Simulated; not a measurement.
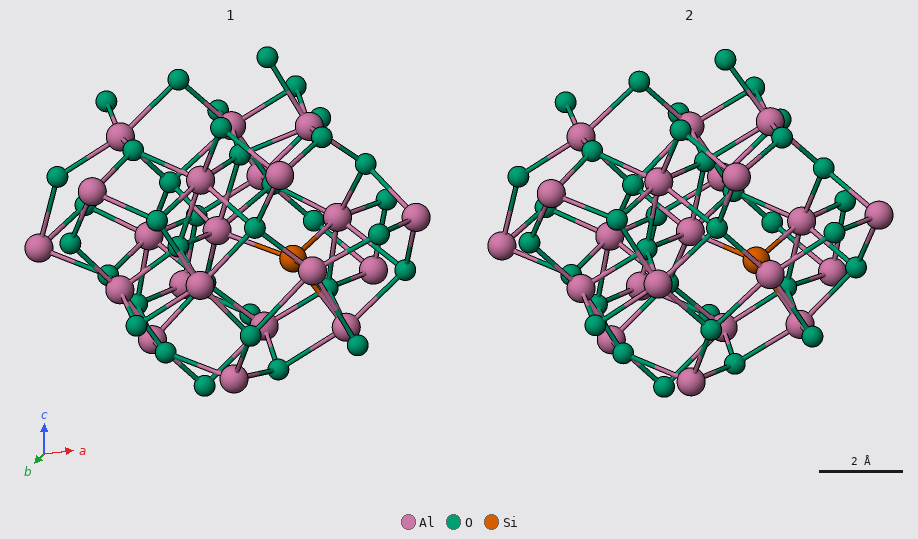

Two geometries of a defect cell of composition Al₄₈O₇₁Si (cell charge −2), drawn at one scale. One is the start of a relaxation, the other its converged end. The picture is a ball-and-stick view of the atoms within 5.0 Å of the atom that moves most (axes of the cell of the calculation (origin shifted)), seen from a free direction.

All numbers below come from DFT, PBEsol, PAW, plane waves. Set-up: plane-wave cutoff 420 eV; k-point mesh 1 × 1 × 1; mesh shifted by (0.25, 0.25, 0.25); no spin polarisation; atoms relaxed in a fixed cell; force threshold 0.03 eV/Å; at most 80 steps.

Which of the two is the end point?

Structure 1 is the relaxed one. The largest move is that of an Al atom, 0.36 Å roughly along −a. By element the largest moves are Al 0.36 Å, O 0.26 Å, Si 0.18 Å. The lattice vectors keep their values. Near-neighbour distances that change, for instance: Al–O 1.895 → 2.282 Å, Al–O 1.933 → 2.278 Å, Al–O 2.005 → 2.283 Å, Al–Si 1.833 → 2.109 Å. Among the angles between lasting bonds that change: Al–O–Al 130.2° → 143.0°, Al–O–Al 130.5° → 143.0°, O–Al–O 91.0° → 102.7°. Over 7 geometry steps the energy falls by 7.917 eV per cell of the calculation. Largest force component: 8.6 eV/Å at the start, 0.011 eV/Å at the end.

Limits of the set-up: the cell is charged, on a uniform background, and energies carry no finite-size correction.

Time and hardware: the PBEsol relaxation behind this (120 atoms in its input) took 8.4 s of wall time on one NVIDIA GB200 GPU, with 8 threads of Arm Neoverse V2. Command: `dft run in.yaml --threads 8 --pin off --max-ram 118750MiB --runs-dir r --events-out ev --progress --plain --backend cuda --devices 0, --max-vram 170GiB`. The host was shared with other jobs. The program was a development build.
